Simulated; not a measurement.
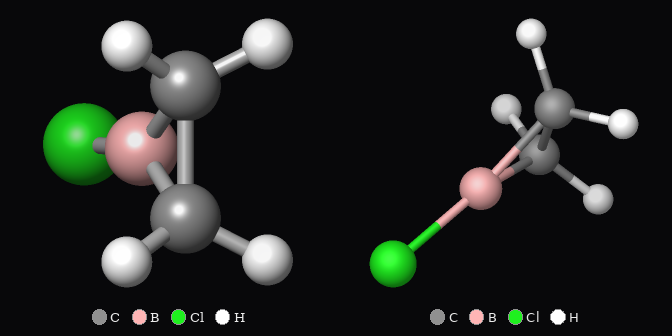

Two views of one molecule.

Description:

The molecule is C2H4BCl. This geometry has C2v symmetry.

More results for the same structure follow; atom numbers are the same in all pictures, views and colours differ. Computed geometry: PBE0-D4/def2-TZVP optimisation. No frequency run is at hand to confirm it as a minimum.

### Geometry

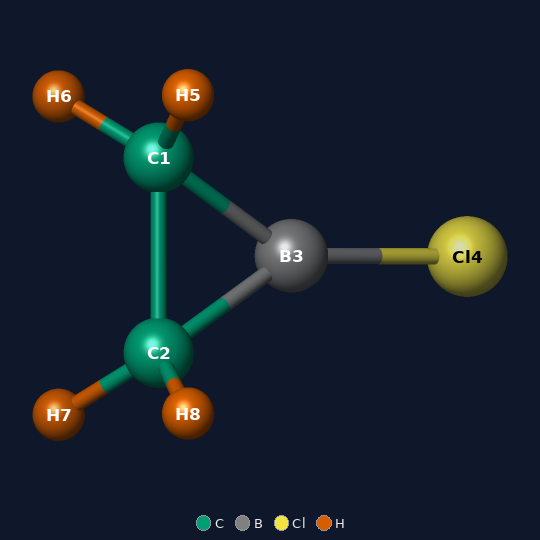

No frequency run is at hand to confirm it as a minimum.

Estimate the angles C2–C1–B3, C2–C1–H5, B3–C1–H5, H5–C1–H6, C1–B3–C2, C1–B3–Cl4.

| angle | degrees |
| --- | --- |
| C2–C1–B3 | 58.9 |
| C2–C1–H5 | 117.0 |
| B3–C1–H5 | 120.4 |
| H5–C1–H6 | 112.7 |
| C1–B3–C2 | 62.1 |
| C1–B3–Cl4 | 148.9 |

### Charges

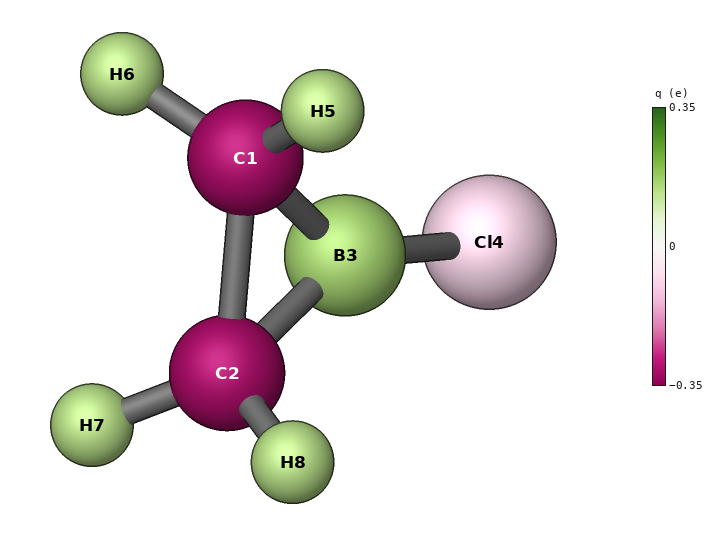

Atoms are coloured by their Mulliken charges. No frequency run is at hand to confirm it as a minimum. Level of theory: RKS PBE0-D4/def2-TZVP.

List the Mulliken charges.

```csv
atom,value (e)
C1,−0.31
C2,−0.31
B3,0.16
Cl4,−0.08
H5,0.14
H6,0.14
H7,0.14
H8,0.14
```

### Electronic properties

No frequency run is at hand to confirm it as a minimum. Level of theory: RKS PBE0-D4/def2-TZVPP.

> What is the dispersion correction?

−11.2 kJ/mol.

> Give the LUMO energy (Kohn–Sham orbital) at this level.

−1.14 eV.

> Give the HOMO energy (Kohn–Sham orbital) at this level.

−7.27 eV.

### Dipole moment

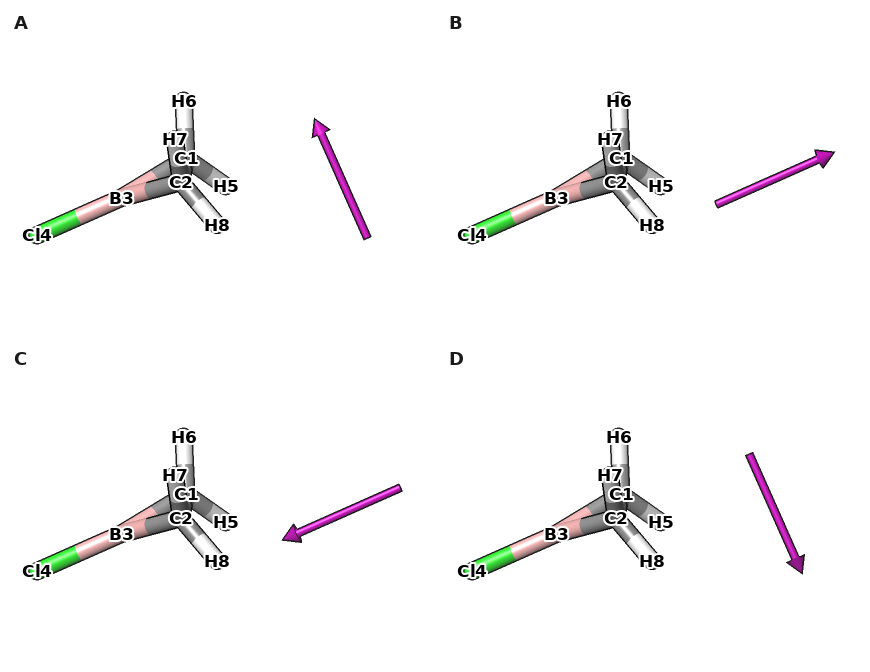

The same molecule four times, each with an arrow. No frequency run is at hand to confirm it as a minimum. Method: RKS PBE0-D4/def2-TZVP.

> Which arrow points along the dipole moment, from the negative to the positive end?

B. The dipole moment is 0.88 D; it points from the side of Cl4 to the side of H5, H6, H7, H8 (the outermost atoms at the two ends).

Mulliken values depend strongly on the basis set and can even reverse the polarity of a bond.

Wall time of the runs with 8 atoms in the input: PBE0-D4/def2-TZVPP, 2.8 s; PBE0-D4/def2-TZVP, 19 s. They ran on 2 threads of Arm Neoverse V1. Launch command: `dft run in.yaml --threads 2 --pin off --events-out ev --progress --plain --max-ram 4352MiB`. The times give a sense of scale, and aren't a controlled comparison. The hosts were shared, so the times are rough. The program was a development build.
